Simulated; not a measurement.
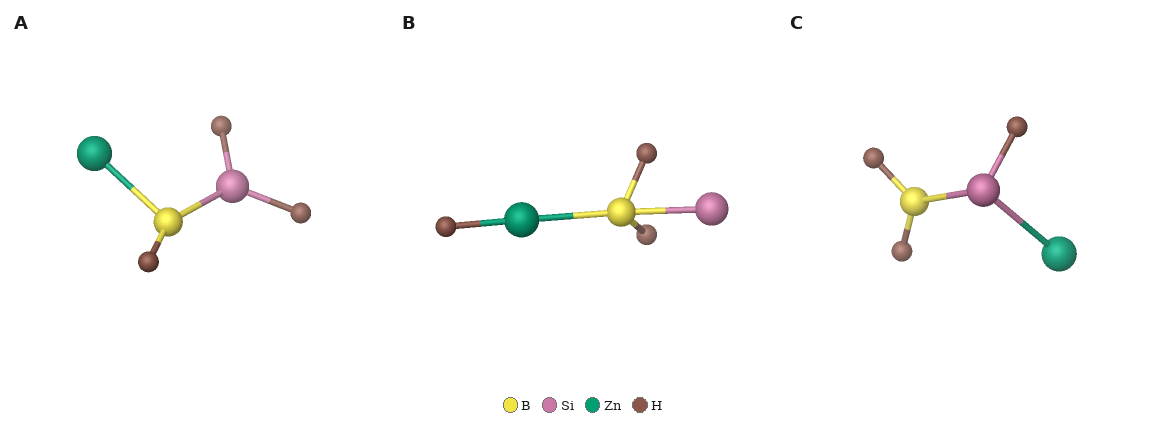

3 stationary structures of one formula. Geometries: PBE0-D4/def2-TZVP. Electronic energies: PBE0-D4/def2-TZVP, without zero-point energy. No frequency run is at hand to confirm each as a minimum.

Question: Which structure is the most stable?

Answer: C is lowest (C1); B lies 9.0 kJ/mol above it, A lies 24.0 kJ/mol above it (Cs).

Cost: 3 timed runs behind this (inputs of 6 atoms) took 21 to 51 s of wall time each, on 2 threads of Arm Neoverse V1. The hosts were shared, and the program was a development build.
